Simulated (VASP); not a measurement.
## Run report: MgS, single-point calculation

The run: single-point calculation of MgS (4 atoms in the cell). Method and program: DFT, PBE, plane waves, PAW (VASP 6.6.1).

The structure was built on a prototype by a generator. It belongs to a series of runs on one base structure; here: strained and displaced.

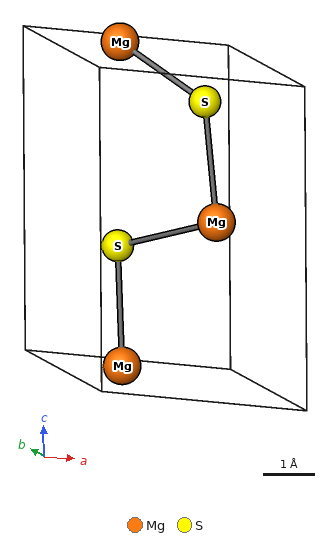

**Figure 1.** The structure (ball-and-stick view of the cell of the calculation, seen slightly off an axis).

INCAR:
```
ENCUT = 520.000000
SIGMA = 0.020000
EDIFF = 1.00e-07
GGA = PE
PREC = Accurate
IBRION = -1
ISIF = 2
ISMEAR = -1
NBANDS = 16
NELM = 120
NSW = 0
LASPH = .TRUE.
LCHARG = .TRUE.
LELF = .TRUE.
LWAVE = .FALSE.
LREAL = .FALSE.
```

KPOINTS:
```
KPOINTS created by Atomic Simulation Environment
0
Gamma
6 6 4
0 0 0
```

POSCAR:
```
Mg S
 1.0000000000000000
     4.1071000000000000    0.0412000000000000   -0.1570000000000000
    -2.0179000000000000    3.6034999999999999    0.0375000000000000
    -0.2515000000000000   -0.0758000000000000    6.5471000000000004
 Mg  S
   2   2
Cartesian
  0.0931534699999999  2.3152308200000000  0.0848631400000000
  2.0159374000000003  1.2712596300000001  3.2926416100000000
 -0.0813071500000001  2.3601133699999997  2.4932536400000003
  1.6948648300000000  1.3371972799999998  5.7011608300000001
```

Command:
```bash
mpirun -np 1 vasp_std
```

OSZICAR:
```
N       E                     dE             d eps       ncg     rms          rms(c)
DAV:   1     0.635652395879E+02    0.63565E+02   -0.58572E+03  2432   0.799E+02
DAV:   2    -0.113792685642E+02   -0.74945E+02   -0.68151E+02  3552   0.135E+02
DAV:   3    -0.176321772483E+02   -0.62529E+01   -0.62272E+01  3216   0.425E+01
DAV:   4    -0.177105090324E+02   -0.78332E-01   -0.78320E-01  3024   0.590E+00
DAV:   5    -0.177119950112E+02   -0.14860E-02   -0.14859E-02  3344   0.823E-01    0.566E+00
DAV:   6    -0.166200449443E+02    0.10920E+01   -0.16863E+00  2568   0.595E+00    0.430E+00
DAV:   7    -0.165459249304E+02    0.74120E-01   -0.37409E-01  3128   0.285E+00    0.326E+00
DAV:   8    -0.165641162097E+02   -0.18191E-01   -0.43258E-02  2672   0.141E+00    0.198E+00
DAV:   9    -0.165610110014E+02    0.31052E-02   -0.48524E-03  2960   0.461E-01    0.434E-01
DAV:  10    -0.165617199419E+02   -0.70894E-03   -0.17540E-03  3104   0.193E-01    0.751E-02
DAV:  11    -0.165618149982E+02   -0.95056E-04   -0.12478E-04  2912   0.637E-02    0.577E-02
DAV:  12    -0.165618206839E+02   -0.56857E-05   -0.10692E-05  3272   0.173E-02    0.253E-02
DAV:  13    -0.165618271580E+02   -0.64741E-05   -0.65646E-06  2712   0.139E-02    0.467E-03
DAV:  14    -0.165618284660E+02   -0.13080E-05   -0.14970E-06  2768   0.651E-03    0.218E-03
DAV:  15    -0.165618286783E+02   -0.21236E-06   -0.19412E-07  2968   0.227E-03    0.815E-04
DAV:  16    -0.165618286942E+02   -0.15827E-07   -0.31153E-08  2432   0.101E-03
   1 F= -.16561829E+02 E0= -.16561829E+02  d E =-.194457E-10
```

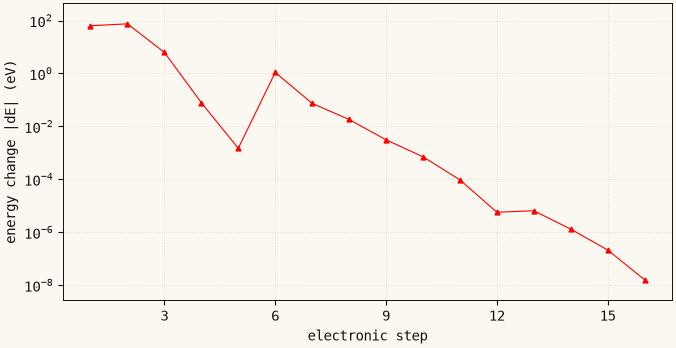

**Figure 2.** Convergence of the self-consistent field: energy change |dE| against the electronic step. It takes 16 electronic steps. The density is held fixed in the first few steps, and dE rises again when its update begins.

Parts of OUTCAR:
```
k-points           NKPTS =     76   k-points in BZ     NKDIM =     76   number of bands    NBANDS=     16

   NELECT =      16.0000    total number of electrons

   dimension x,y,z NGX =    32 NGY =   32 NGZ =   50
   dimension x,y,z NGXF=    64 NGYF=   64 NGZF=  100

  energy-cutoff  :      520.00
  volume of cell :       97.29
      direct lattice vectors                 reciprocal lattice vectors
     4.107100000  0.041200000 -0.157000000     0.242535718  0.135702658  0.010887873
    -2.017900000  3.603500000  0.037500000    -0.002650331  0.275991644  0.003093524
    -0.251500000 -0.075800000  6.547100000     0.005831207  0.001673356  0.152982754

 k-points in reciprocal lattice and weights: KPOINTS created by Atomic Simulation Env
   0.00000000  0.00000000  0.00000000       0.007
   0.16666667 -0.00000000 -0.00000000       0.014
   0.33333333 -0.00000000  0.00000000       0.014
   0.50000000 -0.00000000  0.00000000       0.007
   0.00000000  0.16666667  0.00000000       0.014
   0.16666667  0.16666667  0.00000000       0.014
   0.33333333  0.16666667 -0.00000000       0.014
   0.50000000  0.16666667  0.00000000       0.014
  -0.33333333  0.16666667 -0.00000000       0.014
  -0.16666667  0.16666667 -0.00000000       0.014
   0.00000000  0.33333333 -0.00000000       0.014
   0.16666667  0.33333333  0.00000000       0.014
   0.33333333  0.33333333  0.00000000       0.014
   0.50000000  0.33333333  0.00000000       0.014
  -0.33333333  0.33333333 -0.00000000       0.014
  -0.16666667  0.33333333 -0.00000000       0.014
   0.00000000  0.50000000  0.00000000       0.007
   0.16666667  0.50000000  0.00000000       0.014
   0.33333333  0.50000000  0.00000000       0.014
   0.50000000  0.50000000  0.00000000       0.007
  -0.00000000 -0.00000000  0.25000000       0.014
   0.16666667 -0.00000000  0.25000000       0.014
   0.33333333 -0.00000000  0.25000000       0.014
   0.50000000 -0.00000000  0.25000000       0.014
  -0.33333333  0.00000000  0.25000000       0.014
  -0.16666667 -0.00000000  0.25000000       0.014
  -0.00000000  0.16666667  0.25000000       0.014
   0.16666667  0.16666667  0.25000000       0.014
   0.33333333  0.16666667  0.25000000       0.014
   0.50000000  0.16666667  0.25000000       0.014
  -0.33333333  0.16666667  0.25000000       0.014
  -0.16666667  0.16666667  0.25000000       0.014
   0.00000000  0.33333333  0.25000000       0.014
   0.16666667  0.33333333  0.25000000       0.014
   0.33333333  0.33333333  0.25000000       0.014
   0.50000000  0.33333333  0.25000000       0.014
  -0.33333333  0.33333333  0.25000000       0.014
  -0.16666667  0.33333333  0.25000000       0.014
   0.00000000  0.50000000  0.25000000       0.014
   0.16666667  0.50000000  0.25000000       0.014
   0.33333333  0.50000000  0.25000000       0.014
   0.50000000  0.50000000  0.25000000       0.014
  -0.33333333  0.50000000  0.25000000       0.014
  -0.16666667  0.50000000  0.25000000       0.014
   0.00000000 -0.33333333  0.25000000       0.014
   0.16666667 -0.33333333  0.25000000       0.014
   0.33333333 -0.33333333  0.25000000       0.014
   0.50000000 -0.33333333  0.25000000       0.014
  -0.33333333 -0.33333333  0.25000000       0.014
  -0.16666667 -0.33333333  0.25000000       0.014
   0.00000000 -0.16666667  0.25000000       0.014
   0.16666667 -0.16666667  0.25000000       0.014
   0.33333333 -0.16666667  0.25000000       0.014
   0.50000000 -0.16666667  0.25000000       0.014
  -0.33333333 -0.16666667  0.25000000       0.014
  -0.16666667 -0.16666667  0.25000000       0.014
  -0.00000000 -0.00000000  0.50000000       0.007
   0.16666667 -0.00000000  0.50000000       0.014
   0.33333333 -0.00000000  0.50000000       0.014
   0.50000000 -0.00000000  0.50000000       0.007
   0.00000000  0.16666667  0.50000000       0.014
   0.16666667  0.16666667  0.50000000       0.014
   0.33333333  0.16666667  0.50000000       0.014
   0.50000000  0.16666667  0.50000000       0.014
  -0.33333333  0.16666667  0.50000000       0.014
  -0.16666667  0.16666667  0.50000000       0.014
  -0.00000000  0.33333333  0.50000000       0.014
   0.16666667  0.33333333  0.50000000       0.014
   0.33333333  0.33333333  0.50000000       0.014
   0.50000000  0.33333333  0.50000000       0.014
  -0.33333333  0.33333333  0.50000000       0.014
  -0.16666667  0.33333333  0.50000000       0.014
   0.00000000  0.50000000  0.50000000       0.007
   0.16666667  0.50000000  0.50000000       0.014
   0.33333333  0.50000000  0.50000000       0.014
   0.50000000  0.50000000  0.50000000       0.007

 E-fermi :   1.2828

 k-point     1 :       0.0000    0.0000    0.0000
  band No.  band energies     occupation
      1     -10.4316      2.00000
      2      -9.7693      2.00000
      3      -2.3157      2.00000
      4       0.0272      2.00000
      5       0.3381      2.00000
      6       0.5070      2.00000
      7       0.7683      2.00000
      8       0.8916      2.00000
      9       3.7887      0.00000
     10       5.2010      0.00000
     11       8.0183      0.00000
     12       8.2490      0.00000
     13       8.5093      0.00000
     14       8.9314      0.00000
     15       9.2682      0.00000
     16       9.5087      0.00000

 k-point     2 :       0.1667   -0.0000   -0.0000
  band No.  band energies     occupation
      1     -10.3193      2.00000
      2      -9.7222      2.00000
      3      -2.1276      2.00000
      4      -0.5464      2.00000
      5      -0.2301      2.00000
      6       0.2431      2.00000
      7       0.5236      2.00000
      8       0.7934      2.00000
      9       4.7161      0.00000
     10       5.9365      0.00000
     11       7.5334      0.00000
     12       7.7295      0.00000
     13       8.4844      0.00000
     14       8.8918      0.00000
     15       9.2119      0.00000
     16       9.4464      0.00000

 k-point     3 :       0.3333   -0.0000    0.0000
  band No.  band energies     occupation
      1     -10.0549      2.00000
      2      -9.6476      2.00000
      3      -1.7899      2.00000
      4      -1.4561      2.00000
      5      -1.0557      2.00000
      6      -0.0997      2.00000
      7       0.1915      2.00000
      8       0.5931      2.00000
      9       5.7034      0.00000
     10       5.9501      0.00000
     11       6.5131      0.00000
     12       8.0043      0.00000
     13       8.4151      0.00000
     14       8.8414      0.00000
     15       9.4925      0.00000
     16      10.4143      0.00000

 k-point     4 :       0.5000   -0.0000    0.0000
  band No.  band energies     occupation
      1      -9.8767      2.00000
      2      -9.6448      2.00000
      3      -2.0804      2.00000
      4      -1.5980      2.00000
      5      -0.9735      2.00000
      6      -0.2888      2.00000
      7      -0.1158      2.00000
      8       0.4925      2.00000
      9       5.4985      0.00000
     10       5.8779      0.00000
     11       6.1966      0.00000
     12       8.1240      0.00000
     13       8.7010      0.00000
     14       8.8643      0.00000
     15      10.0897      0.00000
     16      11.3739      0.00000

 k-point     5 :       0.0000    0.1667    0.0000
  band No.  band energies     occupation
      1     -10.3290      2.00000
      2      -9.7208      2.00000
      3      -2.1401      2.00000
      4      -0.3579      2.00000
      5      -0.0921      2.00000
      6       0.1304      2.00000
      7       0.3238      2.00000
      8       0.8064      2.00000
      9       4.7124      0.00000
     10       5.8579      0.00000
     11       7.4032      0.00000
     12       7.7895      0.00000
     13       8.3870      0.00000
     14       8.7819      0.00000
     15       9.3198      0.00000
     16       9.4793      0.00000

 [... the levels of 70 k-points are left out ...]

 k-point    76 :       0.5000    0.5000    0.5000
  band No.  band energies     occupation
      1      -9.7699      2.00000
      2      -9.6936      2.00000
      3      -2.3898      2.00000
      4      -2.0483      2.00000
      5      -0.2508      2.00000
      6      -0.0577      2.00000
      7       0.1198      2.00000
      8       0.3402      2.00000
      9       5.0442      0.00000
     10       5.1871      0.00000
     11       6.7954      0.00000
     12       7.3855      0.00000
     13       9.2117      0.00000
     14       9.3309      0.00000
     15       9.8208      0.00000
     16      10.1330      0.00000

  Total        0.0756958     -2.6651744      0.4567845     -1.2663835      0.6047325     -0.2495565
  in kB        1.2466141    -43.8920734      7.5226674    -20.8557456      9.9591847     -4.1098826
  external PRESSURE =     -11.7075973 kB  Pullay stress =       0.0000000 kB

 POSITION                                       TOTAL-FORCE (eV/Angst)
 -----------------------------------------------------------------------------------
      0.09315      2.31523      0.08486        -1.369848      0.905936      0.063637
      2.01594      1.27126      3.29264        -0.157878     -0.297666     -0.374154
     -0.08131      2.36011      2.49325         0.054654      0.381217      0.417165
      1.69486      1.33720      5.70116         1.473072     -0.989488     -0.106648
 -----------------------------------------------------------------------------------
    total drift:                                0.000200     -0.000215      0.000495

  FREE ENERGIE OF THE ION-ELECTRON SYSTEM (eV)
  ---------------------------------------------------
  free  energy   TOTEN  =       -16.5618286942 eV

  energy  without entropy=      -16.5618286942  energy(sigma->0) =      -16.56182869
```

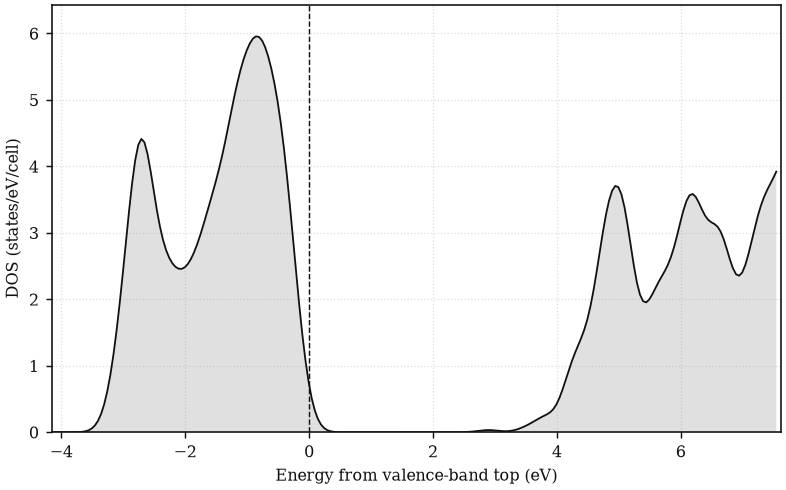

**Figure 3.** Density of states (the curve is built from the levels of the k mesh with Gaussians 0.4 eV wide, which also blur the band edges), with energies from the valence-band top. There is a gap of 2.90 eV on the k-point mesh. Small ripples come from the finite k-point mesh.

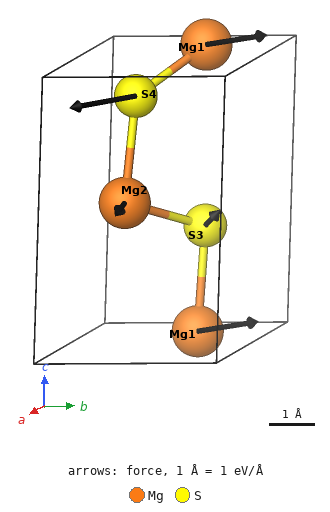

**Figure 4.** Forces on the atoms as black arrows (ball-and-stick view of the cell of the calculation, seen slightly off an axis; atoms are numbered from 1 in the order of the input). The largest act on S4 (1.78 eV/Å); Mg1 (1.64 eV/Å); S3 (0.57 eV/Å). The geometry is not a stationary point of this energy.

Results in brief:

- outcome: converged
- space group (tolerance 0.01 Å): P1 (1)
- electrons treated: 16
- free energy: −16.5618 eV
- Fermi energy: 1.283 eV
- band gap: 2.90 eV
- pressure: −1.17 GPa
- largest force (length of the vector): 1.778 eV/Å
- hardware: 1 CPU thread, shared host
- wall time: 41 s
- peak memory: 0.28 GiB

Hardware used: one MPI rank of Intel Xeon 6975P-C. The machine was shared with other jobs.
